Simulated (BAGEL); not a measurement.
# SiH3Cl (SiClH3): HF/aug-cc-pVDZ (density fitting with qzvpp-jkfit)

Aim: the energy change on altering one bond length of SiH3Cl (SiClH3) at HF/aug-cc-pVDZ (density fitting with qzvpp-jkfit), from 2 runs. 

Program for the calculation: BAGEL 1.2.2.

1 further run of the same task is left out (it didn't finish).

## Step 1: The structure to begin with

The species is SiH3Cl (5 atoms), meant as a singlet with charge 0. SMILES: `[H][Si]([H])([H])Cl`. Geometry: relaxed at GFN2-xTB.

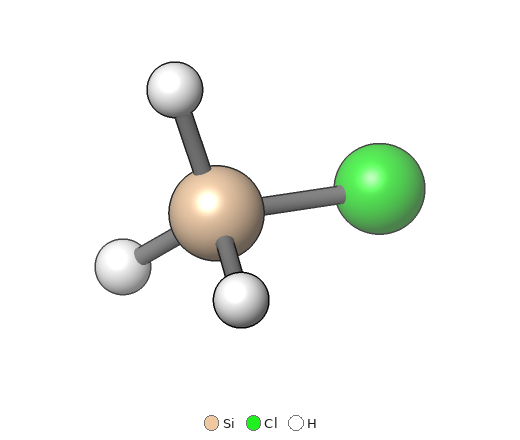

Viewed from a chosen angle; silicon light orange, chlorine green, hydrogen white.

## Step 2: A single-point energy at HF/aug-cc-pVDZ (density fitting with qzvpp-jkfit)

input.json reads:

```json
{ "bagel" : [

{
  "title" : "molecule",
  "basis" : "aug-cc-pvdz.json",
  "df_basis" : "qzvpp-jkfit",
  "angstrom" : true,
  "geometry" : [
    { "atom" : "Si", "xyz" : [       0.000290,       0.001940,      -0.129410 ] },
    { "atom" : "Cl", "xyz" : [       0.010690,      -0.020840,       1.880630 ] },
    { "atom" : "H", "xyz" : [       1.382330,       0.011210,      -0.594910 ] },
    { "atom" : "H", "xyz" : [      -0.700750,       1.203700,      -0.566480 ] },
    { "atom" : "H", "xyz" : [      -0.692550,      -1.196020,      -0.589840 ] }
  ]
},

{ "title" : "hf" },

{ "title" : "print", "file" : "orbitals.molden", "orbitals" : true }

]}
```

The basis set aug-cc-pVDZ is read from a file made from the Basis Set Exchange's data (not shown).

Launch:

```console
$ BAGEL_NUM_THREADS=1 BAGEL input.json > input.out
```

The program printed:

```text
* using 1 threads per process

  ===============================================================
  ===============================================================

  *** Geometry ***

  { "atom" : "Si", "xyz" : [      0.000548,      0.003666,     -0.244549 ] },
  { "atom" : "Cl", "xyz" : [      0.020201,     -0.039382,      3.553876 ] },
  { "atom" : "H", "xyz" : [      2.612225,      0.021184,     -1.124217 ] },
  { "atom" : "H", "xyz" : [     -1.324226,      2.274663,     -1.070492 ] },
  { "atom" : "H", "xyz" : [     -1.308730,     -2.260150,     -1.114636 ] },

  Number of auxiliary basis functions:      310

  Since a DF basis is specified, we compute 2- and 3-index integrals:
    o Being stored without compression. Storage requirement is 0.016 GB

  Number of basis functions:       81
  Number of electrons      :       34

    * METHOD: MOLECULE                             0.07

  *** RHF ***

  === Nuclear Repulsion ===
    88.0988482975

      * DIIS with orbital gradients will be used.

  === RHF iteration (aug-cc-pvdz.json) ===
      0       -750.14694573          0.01099659           0.02
      1       -750.21342131          0.00427506           0.02
      2       -750.22221216          0.00113091           0.02
      3       -750.22289144          0.00013448           0.02
      4       -750.22289796          0.00003722           0.02
      5       -750.22289867          0.00000719           0.02
      6       -750.22289870          0.00000157           0.02
      7       -750.22289871          0.00000044           0.02
      8       -750.22289871          0.00000013           0.02
      9       -750.22289871          0.00000003           0.02
     10       -750.22289871          0.00000001           0.02
    * SCF iteration converged.

    * Permanent dipole moment:
           (    0.000842,    -0.007329,     0.556938) a.u.

    * METHOD: HF                                   0.29

    * METHOD: PRINT                                0.01

  ===============================================================
```

Run time: 0.52 s. Hardware: 1 thread of Arm Neoverse V2, shared host.

## Step 3: The distorted shape at the same level

input.json reads:

```json
{ "bagel": [

{
  "title": "molecule",
  "basis": "aug-cc-pvdz.json",
  "df_basis": "qzvpp-jkfit",
  "angstrom": true,
  "geometry": [
    { "atom": "Si", "xyz": [       0.104197,       0.181602,      -0.060358 ] },
    { "atom": "Cl", "xyz": [       0.114597,       0.158822,       1.949682 ] },
    { "atom": "H", "xyz": [       1.486237,       0.190872,      -0.525858 ] },
    { "atom": "H", "xyz": [      -0.596843,       1.383362,      -0.497428 ] },
    { "atom": "H", "xyz": [      -0.692550,      -1.196020,      -0.589840 ] }
  ]
},

{ "title": "hf" },

{ "title": "print", "file": "orbitals.molden", "orbitals": true }

]}
```

The basis set aug-cc-pVDZ is read from a file made from the Basis Set Exchange's data (not shown).

Launch:

```console
$ BAGEL_NUM_THREADS=1 BAGEL input.json > input.out
```

The program printed:

```text
* using 1 threads per process

  ===============================================================
  ===============================================================

  *** Geometry ***

  { "atom" : "Si", "xyz" : [      0.196904,      0.343178,     -0.114060 ] },
  { "atom" : "Cl", "xyz" : [      0.216557,      0.300130,      3.684365 ] },
  { "atom" : "H", "xyz" : [      2.808581,      0.360696,     -0.993728 ] },
  { "atom" : "H", "xyz" : [     -1.127870,      2.614175,     -0.940003 ] },
  { "atom" : "H", "xyz" : [     -1.308730,     -2.260150,     -1.114636 ] },

  Number of auxiliary basis functions:      310

  Since a DF basis is specified, we compute 2- and 3-index integrals:
    o Being stored without compression. Storage requirement is 0.016 GB

  Number of basis functions:       81
  Number of electrons      :       34

    * METHOD: MOLECULE                             0.08

  *** RHF ***

  === Nuclear Repulsion ===
    87.2297128886

      * DIIS with orbital gradients will be used.

  === RHF iteration (aug-cc-pvdz.json) ===
      0       -750.13428921          0.01111356           0.02
      1       -750.20232806          0.00437619           0.02
      2       -750.21172878          0.00112546           0.02
      3       -750.21241594          0.00013522           0.02
      4       -750.21242268          0.00003762           0.02
      5       -750.21242346          0.00000804           0.02
      6       -750.21242351          0.00000180           0.02
      7       -750.21242351          0.00000049           0.02
      8       -750.21242351          0.00000014           0.02
      9       -750.21242351          0.00000004           0.02
     10       -750.21242351          0.00000001           0.02
    * SCF iteration converged.

    * Permanent dipole moment:
           (   -0.061876,    -0.115446,     0.491317) a.u.

    * METHOD: HF                                   0.29

    * METHOD: PRINT                                0.01

  ===============================================================
```

Run time: 0.5 s. Hardware: 1 thread of Arm Neoverse V2, shared host.

## Step 4: Outcome

Level: HF/aug-cc-pVDZ (density fitting with qzvpp-jkfit).

| quantity | value |
| --- | --- |
| first shape: total energy | -750.22290 Eh |
| first shape: dipole moment | 1.42 D |
| first shape: HOMO energy | -12.29 eV |
| first shape: LUMO energy | 1.06 eV |
| first shape: HOMO–LUMO gap | 13.35 eV |
| distorted shape: total energy | -750.21242 Eh |
| distorted shape: dipole moment | 1.29 D |
| distorted shape: HOMO energy | -11.98 eV |
| distorted shape: LUMO energy | 1.06 eV |
| distorted shape: HOMO–LUMO gap | 13.03 eV |
| energy change with the Si1–H5 bond stretched from 1.458 to 1.677 Å | 0.285 eV |

With the Si1–H5 bond stretched from 1.458 to 1.677 Å the energy rises by 0.29 eV (27.5 kJ/mol). The first shape isn't relaxed at this level, so the change isn't measured from a minimum.
